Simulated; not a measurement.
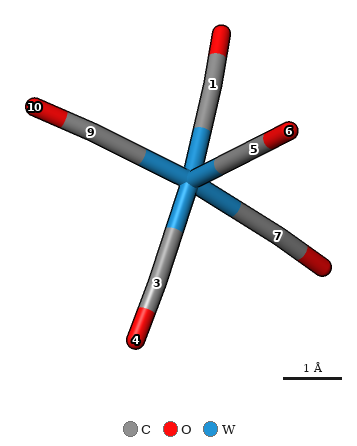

**Figure 1.** The starting structure (stick view, seen at a tilt; atoms are numbered from 1 in the order of the input). Sticks mark near contacts. Bond lengths as drawn: C–O 1.12 to 1.13 Å and C–W 2.02 to 2.06 Å.

## Geometry relaxation of C5O5W (charge +1)

System: C5O5W, charge +1, multiplicity 2.
Method: UKS PBE-D4/def2-SVP.

The geometry comes from this level: GFN2-xTB. Figures and captions count atoms from 1; the log counts them from 0 in places.

### Output
```
The last accepted step is kept in [file] (removed where the run ends without a failure and the disk answers)
Engine: dft, x86_64-unknown-linux-gnu
Functional definition: PBE
  parameter kappa = 0.804
  parameter beta = 0.06672455060314922
  exchange = pbe_x(kappa = kappa, mu = beta*pi^2/3)
  correlation = pbe_c(beta = beta)
1812 factors; their error is unknown
mean field evaluation 1: about -17201.7893 eV, gradient 5.4e1 eV
mean field evaluation 2: about -17158.2990 eV, gradient 1.2e2 eV
mean field evaluation 4: about -17211.6509 eV, gradient 1.5e1 eV
mean field evaluation 8: about -17212.7531 eV, gradient 6.1e-1 eV
mean field evaluation 16: about -17212.6845 eV, gradient 6.0e-3 eV
mean field evaluation 32: about -17212.5945 eV, gradient 3.4e0 eV
mean field evaluation 64: about -17212.6845 eV, gradient 1.6e-5 eV
mean field -17212.68449268 eV, -632.5544879296 hartree, gradient 6.8e-6 eV, S^2 0.752803; 8 other end points of the search recorded, 0 dependent functions left out
the calculation of the forces begins
reference -17212.68454365 eV, -632.5544898025 hartree; 42, 41 occupied and 130, 131 virtual orbitals, 1812 factors
relax step   1: F+E_penalty+E_count = -17213.06788081 eV  Δ(F+E_penalty+E_count) = +0.000e0 eV  max|allowed force component| = 2.878e0 eV/Å  Δτ_max = 0.0000 Å  (277 SCF iters, accepted)
these checks for a lower state are left out or cut short: starts, cluster_reference, orbital_swaps, neighbouring_geometries, increment
1812 factors; their error is unknown
mean field -17213.06970069 eV, -632.5686440625 hartree, gradient 5.2e-6 eV, S^2 0.753575; 1 other end points of the search recorded, 0 dependent functions left out
the calculation of the forces begins
reference -17213.06975056 eV, -632.5686458955 hartree; 42, 41 occupied and 130, 131 virtual orbitals, 1812 factors
relax step   2: F+E_penalty+E_count = -17213.44322542 eV  Δ(F+E_penalty+E_count) = -3.753e-1 eV  max|allowed force component| = 4.154e-1 eV/Å  Δτ_max = 0.1931 Å  (106 SCF iters, accepted)
these checks for a lower state are left out or cut short: starts, cluster_reference, orbital_swaps, neighbouring_geometries, increment
1812 factors; their error is unknown
mean field evaluation 96: about -17212.9977 eV, gradient 9.2e0 eV
mean field -17213.09777079 eV, -632.5696756200 hartree, gradient 4.2e-6 eV, S^2 0.753441; 0 other end points of the search recorded, 0 dependent functions left out
the calculation of the forces begins
reference -17213.09782104 eV, -632.5696774664 hartree; 42, 41 occupied and 130, 131 virtual orbitals, 1812 factors
relax step   3: F+E_penalty+E_count = -17213.47429098 eV  Δ(F+E_penalty+E_count) = -3.107e-2 eV  max|allowed force component| = 2.823e-1 eV/Å  Δτ_max = 0.0444 Å  (59 SCF iters, accepted)
these checks for a lower state are left out or cut short: starts, cluster_reference, orbital_swaps, neighbouring_geometries, increment
1812 factors; their error is unknown
mean field -17213.11695012 eV, -632.5703804473 hartree, gradient 1.1e-5 eV, S^2 0.752775; 0 other end points of the search recorded, 0 dependent functions left out
the calculation of the forces begins
reference -17213.11700077 eV, -632.5703823087 hartree; 42, 41 occupied and 130, 131 virtual orbitals, 1812 factors
relax step   4: F+E_penalty+E_count = -17213.49678473 eV  Δ(F+E_penalty+E_count) = -2.249e-2 eV  max|allowed force component| = 1.390e-1 eV/Å  Δτ_max = 0.1464 Å  (61 SCF iters, accepted)
these checks for a lower state are left out or cut short: starts, cluster_reference, orbital_swaps, neighbouring_geometries, increment
1812 factors; their error is unknown
mean field evaluation 128: about -17213.0978 eV, gradient 3.0e-3 eV
mean field -17213.09780645 eV, -632.5696769303 hartree, gradient 7.6e-6 eV, S^2 0.752400; 0 other end points of the search recorded, 0 dependent functions left out
the calculation of the forces begins
reference -17213.09785715 eV, -632.5696787934 hartree; 42, 41 occupied and 130, 131 virtual orbitals, 1812 factors
relax step   5: F+E_penalty+E_count = -17213.48119821 eV  Δ(F+E_penalty+E_count) = +1.559e-2 eV  max|allowed force component| = 6.006e-1 eV/Å  Δτ_max = 0.1855 Å  (55 SCF iters, rejected (line search))
these checks for a lower state are left out or cut short: starts, cluster_reference, orbital_swaps, neighbouring_geometries, increment
1812 factors; their error is unknown
mean field -17213.12023313 eV, -632.5705010956 hartree, gradient 1.1e-5 eV, S^2 0.752705; 0 other end points of the search recorded, 0 dependent functions left out
the calculation of the forces begins
reference -17213.12028382 eV, -632.5705029584 hartree; 42, 41 occupied and 130, 131 virtual orbitals, 1812 factors
relax step   6: F+E_penalty+E_count = -17213.50112308 eV  Δ(F+E_penalty+E_count) = -4.338e-3 eV  max|allowed force component| = 1.124e-1 eV/Å  Δτ_max = 0.0497 Å  (55 SCF iters, accepted)
these checks for a lower state are left out or cut short: starts, cluster_reference, orbital_swaps, neighbouring_geometries, increment
1812 factors; their error is unknown
mean field evaluation 160: about -17213.1209 eV, gradient 1.1e-5 eV
mean field -17213.12087699 eV, -632.5705247570 hartree, gradient 1.1e-5 eV, S^2 0.752537; 0 other end points of the search recorded, 0 dependent functions left out
the calculation of the forces begins
reference -17213.12092763 eV, -632.5705266180 hartree; 42, 41 occupied and 130, 131 virtual orbitals, 1812 factors
relax step   7: F+E_penalty+E_count = -17213.50206711 eV  Δ(F+E_penalty+E_count) = -9.440e-4 eV  max|allowed force component| = 1.864e-1 eV/Å  Δτ_max = 0.0431 Å  (52 SCF iters, accepted)
these checks for a lower state are left out or cut short: starts, cluster_reference, orbital_swaps, neighbouring_geometries, increment
1812 factors; their error is unknown
mean field -17213.12231756 eV, -632.5705776971 hartree, gradient 2.0e-5 eV, S^2 0.752536; 0 other end points of the search recorded, 0 dependent functions left out
the calculation of the forces begins
reference -17213.12236818 eV, -632.5705795572 hartree; 42, 41 occupied and 130, 131 virtual orbitals, 1812 factors
relax step   8: F+E_penalty+E_count = -17213.50308406 eV  Δ(F+E_penalty+E_count) = -1.017e-3 eV  max|allowed force component| = 3.411e-2 eV/Å  Δτ_max = 0.0083 Å  (49 SCF iters, accepted)
these checks for a lower state are left out or cut short: starts, cluster_reference, orbital_swaps, neighbouring_geometries, increment
1812 factors; their error is unknown
mean field -17213.12258699 eV, -632.5705875983 hartree, gradient 1.5e-5 eV, S^2 0.752529; 0 other end points of the search recorded, 0 dependent functions left out
the calculation of the forces begins
reference -17213.12263759 eV, -632.5705894578 hartree; 42, 41 occupied and 130, 131 virtual orbitals, 1812 factors
relax step   9: F+E_penalty+E_count = -17213.50321513 eV  Δ(F+E_penalty+E_count) = -1.311e-4 eV  max|allowed force component| = 9.227e-3 eV/Å  Δτ_max = 0.0115 Å  (47 SCF iters, accepted)
1812 factors; their error is unknown
mean field evaluation 192: about -17213.1226 eV, gradient 3.4e-2 eV
mean field evaluation 224: about -17213.0183 eV, gradient 4.9e-1 eV
```

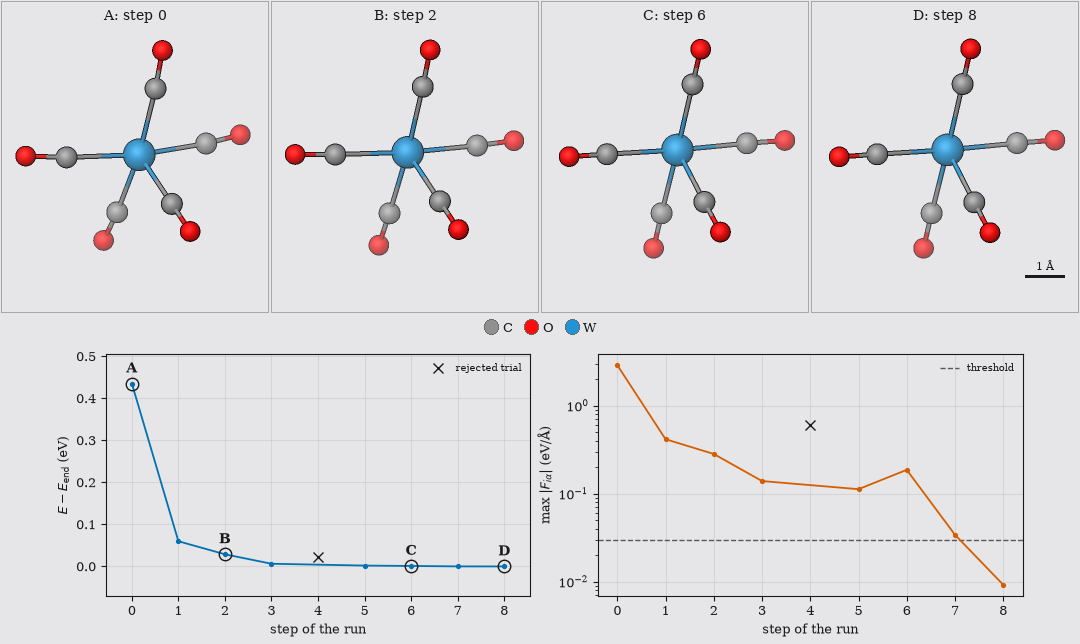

**Figure 2.** Frames of the relaxation (ball-and-stick view, seen at a tilt) above the curves, on which the letters mark them (the first geometry is step 0 here and step 1 in the log).

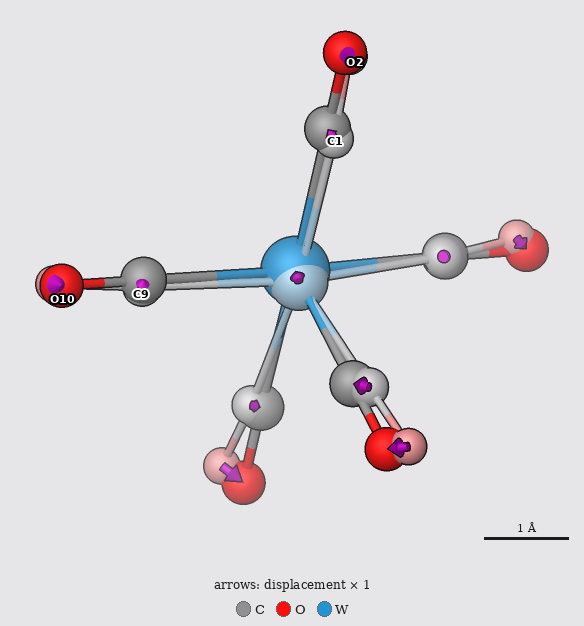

**Figure 3.** Start (faint) and end (solid) with the displacements as pink arrows, at true length (ball-and-stick view, seen at a tilt). The two geometries are laid on each other by the best rigid fit. The largest moves after the best rigid fit, 0.33 Å, are those of O4 and O10. By element the largest moves are O 0.33 Å, C 0.25 Å, W 0.17 Å. Among the contacts that change: C7–W11 2.055 → 2.115 Å, C1–W11 2.055 → 2.115 Å, C3–W11 2.056 → 2.101 Å, C5–W11 2.016 → 1.986 Å. Among the angles that change: C3–W11–C5 94.9° → 86.1°, C1–W11–C3 170.2° → 177.7°, C3–W11–C9 89.6° → 95.5°. After 8 geometry steps the energy has fallen by 0.435 eV. The largest force component goes from 2.9 to 0.0092 eV/Å. The line search rejected the trial step at point 4 (counted from 0) and went back. (Atoms are counted from 1 in the order of the input.)

```
mean field -17213.12258699 eV, -632.5705875983 hartree, gradient 1.5e-5 eV, S^2 0.752529; 8 other end points of the search recorded, 0 dependent functions left out
the calculation of the forces begins
reference -17213.12263759 eV, -632.5705894578 hartree; 42, 41 occupied and 130, 131 virtual orbitals, 1812 factors
Total energy: -17213.50326573 eV, -632.5845772840 hartree
Atom 0 at    -0.938139    -0.802484     1.787441 Å, force    -0.005757     0.003617     0.006685 eV/Å
Atom 1 at    -1.504812    -1.068715     2.747593 Å, force     0.002924    -0.002232    -0.004455 eV/Å
Atom 2 at     1.176499     0.171206    -1.727267 Å, force     0.008863     0.006825    -0.003830 eV/Å
Atom 3 at     1.744254     0.427864    -2.690494 Å, force    -0.003119    -0.003245     0.003176 eV/Å
Atom 4 at    -0.654325     1.551887    -0.134761 Å, force    -0.003672    -0.006312     0.001038 eV/Å
Atom 5 at    -1.101495     2.612073    -0.227158 Å, force     0.001584     0.002792    -0.000492 eV/Å
Atom 6 at    -1.268999    -1.209565    -1.281627 Å, force    -0.007294     0.001915    -0.006007 eV/Å
Atom 7 at    -2.016644    -1.698420    -1.999916 Å, force     0.003893    -0.001091     0.004128 eV/Å
Atom 8 at     1.507115     0.578022     1.339560 Å, force     0.009227     0.007136     0.000079 eV/Å
Atom 9 at     2.256688     1.058408     2.063021 Å, force    -0.003599    -0.003824    -0.001550 eV/Å
Atom 10 at     0.106687    -0.275085     0.025478 Å, force    -0.003049    -0.005580     0.001229 eV/Å
Dipole moment:     0.088888    -0.286204     0.028376 e Å
```

### Trajectory as extended XYZ (Å, eV, eV/Å), 9 frames, from step=1 to step=9
```
11
Properties=species:S:1:pos:R:3:forces:R:3 step=1 energy=-17213.06788
C    -0.9777   -0.7327    1.6716    1.3651   1.1267  -1.9013
O    -1.4842   -1.1634    2.5731   -1.7085  -1.2952   2.8781
C     1.2605    0.1947   -1.6310   -1.8219  -0.2594   1.8354
O     1.9575    0.2626   -2.5053    2.2118   0.3367  -2.8035
C    -0.8726    1.6683   -0.1247    1.3653  -2.6010   0.1856
O    -1.3941    2.6672   -0.1996   -1.2621   2.4128  -0.1787
C    -1.2846   -1.1124   -1.1830    1.6943   1.5432   1.2120
O    -1.9558   -1.7472   -1.8163   -2.2363  -1.9490  -2.0236
C     1.5680    0.5748    1.2240   -2.1602  -0.6811  -1.2873
O     2.4304    0.8472    1.8848    2.7379   0.9891   2.0935
W     0.0594   -0.1138    0.0084   -0.1855   0.3772  -0.0102
11
Properties=species:S:1:pos:R:3:forces:R:3 step=2 energy=-17213.44322
C    -0.9307   -0.7073    1.7918   -0.1422  -0.2528   0.0916
O    -1.4557   -1.0812    2.7455    0.2026   0.2675  -0.3466
C     1.2186    0.1582   -1.7487    0.2885  -0.0314  -0.0701
O     1.8827    0.2682   -2.6824   -0.3573   0.0240   0.3282
C    -0.8393    1.6080   -0.1224    0.1773  -0.3112   0.0246
O    -1.3708    2.6267   -0.1999   -0.0661   0.1209  -0.0100
C    -1.2652   -1.1188   -1.3118   -0.1530  -0.2671   0.0068
O    -1.9674   -1.7113   -2.0052    0.2653   0.3447   0.2180
C     1.5534    0.5698    1.3543    0.2940  -0.0202   0.0119
O     2.3951    0.8985    2.0673   -0.4154  -0.0510  -0.2383
W     0.0862   -0.1656    0.0133   -0.0935   0.1765  -0.0162
11
Properties=species:S:1:pos:R:3:forces:R:3 step=3 energy=-17213.47429
C    -0.9398   -0.7254    1.7714   -0.0932  -0.1574   0.2264
O    -1.4831   -1.0547    2.7299    0.1363   0.1654  -0.2757
C     1.2343    0.1597   -1.7271    0.1900  -0.0285  -0.2108
O     1.8723    0.3101   -2.6721   -0.2327   0.0120   0.2659
C    -0.8162    1.5715   -0.1199    0.0693  -0.0882   0.0052
O    -1.3469    2.5923   -0.1978   -0.0046   0.0019  -0.0003
C    -1.2695   -1.1309   -1.2860   -0.1345  -0.2089  -0.1550
O    -1.9920   -1.6811   -1.9915    0.1871   0.2281   0.1902
C     1.5640    0.5652    1.3302    0.2296   0.0217   0.1647
O     2.3813    0.9366    2.0490   -0.2823  -0.0503  -0.2037
W     0.1025   -0.1982    0.0157   -0.0652   0.1041  -0.0068
11
Properties=species:S:1:pos:R:3:forces:R:3 step=4 energy=-17213.49678
C    -0.9309   -0.7814    1.7806   -0.0662   0.0446   0.0698
O    -1.4935   -1.0385    2.7461    0.0037  -0.0327   0.0098
C     1.2022    0.1567   -1.7199    0.0090   0.0964  -0.1390
O     1.7860    0.3908   -2.6803   -0.0402  -0.0362   0.0985
C    -0.7180    1.5533   -0.1273    0.0371   0.0432  -0.0134
O    -1.2014    2.5987   -0.2133    0.0553  -0.1223   0.0111
C    -1.2608   -1.1882   -1.2826   -0.0819   0.0285  -0.0623
O    -2.0057   -1.6700   -2.0090    0.0022  -0.0350  -0.0027
C     1.5309    0.5618    1.3304    0.0355   0.1269   0.1061
O     2.2960    1.0195    2.0536   -0.0597  -0.0596  -0.0765
W     0.1021   -0.2577    0.0235    0.1052  -0.0538  -0.0014
11
Properties=species:S:1:pos:R:3:forces:R:3 step=5 energy=-17213.48120 accepted=F
C    -0.9339   -0.8322    1.7929   -0.1165  -0.0233   0.1722
O    -1.5153   -1.0370    2.7604    0.0586  -0.0176  -0.0948
C     1.1578    0.1734   -1.7240    0.2819   0.0230  -0.5219
O     1.6916    0.4876   -2.6960   -0.2740  -0.1579   0.5397
C    -0.5896    1.5171   -0.1374   -0.2915   0.1529   0.0120
O    -1.0173    2.5889   -0.2336    0.2114  -0.3870   0.0284
C    -1.2654   -1.2399   -1.2799   -0.1479  -0.0626  -0.1318
O    -2.0309   -1.6709   -2.0177    0.0769   0.0052   0.0810
C     1.4880    0.5793    1.3400    0.3850   0.1512   0.4273
O     2.2045    1.1184    2.0642   -0.3766  -0.2847  -0.4112
W     0.1172   -0.3394    0.0328    0.1928   0.6006  -0.1010
11
Properties=species:S:1:pos:R:3:forces:R:3 step=6 energy=-17213.50112
C    -0.9332   -0.7863    1.7825   -0.0081  -0.0420   0.0718
O    -1.5029   -1.0373    2.7457    0.0109   0.0097  -0.0427
C     1.1890    0.1624   -1.7322    0.0723   0.0173  -0.0642
O     1.7579    0.4151   -2.6968   -0.0643  -0.0191   0.0860
C    -0.6824    1.5329   -0.1296    0.0387   0.0115  -0.0039
O    -1.1547    2.5826   -0.2180    0.0185  -0.0443   0.0034
C    -1.2637   -1.1926   -1.2820   -0.0208  -0.0592  -0.0551
O    -2.0154   -1.6675   -2.0064    0.0192   0.0202   0.0355
C     1.5206    0.5701    1.3441    0.0838   0.0326   0.0408
O     2.2717    1.0470    2.0696   -0.0801  -0.0390  -0.0624
W     0.1199   -0.2813    0.0249   -0.0701   0.1124  -0.0090
11
Properties=species:S:1:pos:R:3:forces:R:3 step=7 energy=-17213.50207
C    -0.9359   -0.7974    1.7832   -0.0195   0.0059   0.0463
O    -1.5046   -1.0592    2.7435    0.0021  -0.0087  -0.0093
C     1.1782    0.1697   -1.7309    0.0267   0.0240  -0.0109
O     1.7445    0.4228   -2.6959   -0.0103  -0.0064   0.0087
C    -0.6565    1.5426   -0.1332   -0.0527   0.1052  -0.0093
O    -1.1149    2.5981   -0.2237   -0.0145   0.0616  -0.0062
C    -1.2660   -1.2036   -1.2795   -0.0294  -0.0059  -0.0409
O    -2.0158   -1.6881   -1.9986    0.0043  -0.0060   0.0105
C     1.5095    0.5776    1.3429    0.0283   0.0247  -0.0006
O     2.2581    1.0551    2.0692   -0.0117  -0.0079  -0.0046
W     0.1102   -0.2723    0.0248    0.0769  -0.1864   0.0162
11
Properties=species:S:1:pos:R:3:forces:R:3 step=8 energy=-17213.50308
C    -0.9379   -0.8014    1.7868    0.0020   0.0054  -0.0118
O    -1.5080   -1.0620    2.7464   -0.0044  -0.0084   0.0133
C     1.1809    0.1712   -1.7269   -0.0263  -0.0151   0.0196
O     1.7461    0.4292   -2.6909    0.0166   0.0072  -0.0161
C    -0.6558    1.5455   -0.1338   -0.0252   0.0329  -0.0017
O    -1.1090    2.6036   -0.2253    0.0155  -0.0162   0.0005
C    -1.2688   -1.2084   -1.2813    0.0044   0.0084   0.0092
O    -2.0198   -1.6915   -1.9998   -0.0069  -0.0114  -0.0094
C     1.5113    0.5777    1.3383   -0.0290  -0.0186  -0.0090
O     2.2585    1.0597    2.0627    0.0192   0.0105   0.0098
W     0.1093   -0.2784    0.0257    0.0341   0.0053  -0.0045
11
Properties=species:S:1:pos:R:3:forces:R:3 step=9 energy=-17213.50322
C    -0.9381   -0.8025    1.7874   -0.0058   0.0036   0.0067
O    -1.5048   -1.0687    2.7476    0.0029  -0.0022  -0.0045
C     1.1765    0.1712   -1.7273    0.0089   0.0068  -0.0038
O     1.7443    0.4279   -2.6905   -0.0031  -0.0032   0.0032
C    -0.6543    1.5519   -0.1348   -0.0037  -0.0063   0.0010
O    -1.1015    2.6121   -0.2272    0.0016   0.0028  -0.0005
C    -1.2690   -1.2096   -1.2816   -0.0073   0.0019  -0.0060
O    -2.0166   -1.6984   -1.9999    0.0039  -0.0011   0.0041
C     1.5071    0.5780    1.3396    0.0092   0.0071   0.0001
O     2.2567    1.0584    2.0630   -0.0036  -0.0038  -0.0015
W     0.1067   -0.2751    0.0255   -0.0030  -0.0056   0.0012
```

This output came from the following input.

### The input
```yaml
crystal:
  periodic: [false, false, false]
  atoms:
    - { symbol: C, position_ang: [-0.97774, -0.7327, 1.67161] }
    - { symbol: O, position_ang: [-1.4842, -1.16335, 2.57308] }
    - { symbol: C, position_ang: [1.26052, 0.19467, -1.63104] }
    - { symbol: O, position_ang: [1.95747, 0.26261, -2.50526] }
    - { symbol: C, position_ang: [-0.87257, 1.6683, -0.12472] }
    - { symbol: O, position_ang: [-1.39406, 2.66716, -0.19964] }
    - { symbol: C, position_ang: [-1.28456, -1.11243, -1.18301] }
    - { symbol: O, position_ang: [-1.95584, -1.74717, -1.81633] }
    - { symbol: C, position_ang: [1.56801, 0.57477, 1.22397] }
    - { symbol: O, position_ang: [2.43042, 0.84716, 1.88477] }
    - { symbol: W, position_ang: [0.05938, -0.11383, 0.00844] }
magnetization:
  spin_polarized: true
  initial_magnetization: 1
total_charge: 1
basis:
  gaussian: { orbitals: def2-SVP }
hamiltonian:
  xc: pbe
  dispersion: d4
relax:
  f_tol: 0.03
  max_steps: 200
```

Command:
```bash
dft run input.yaml --threads 8 --pin off --max-ram 22528MiB --backend cpu --events-out ev --progress --plain --runs-dir out
```

### Summary

| quantity | value |
| --- | --- |
| outcome | converged |
| total energy | −17213.5033 eV |
| mean-field energy | −17213.1226 eV |
| ⟨S²⟩ | 0.753 |
| SCF solution under orbital rotations | stable |
| largest force (length of the vector) at the end | 0.012 eV/Å |
| hardware | 8 threads of Intel Xeon @ 2.50GHz (Skylake/Cascade Lake), 189 GiB of memory available, shared host |
| wall time | 79 s (CPU time 8.6 min) |
| peak memory | 0.67 GiB |
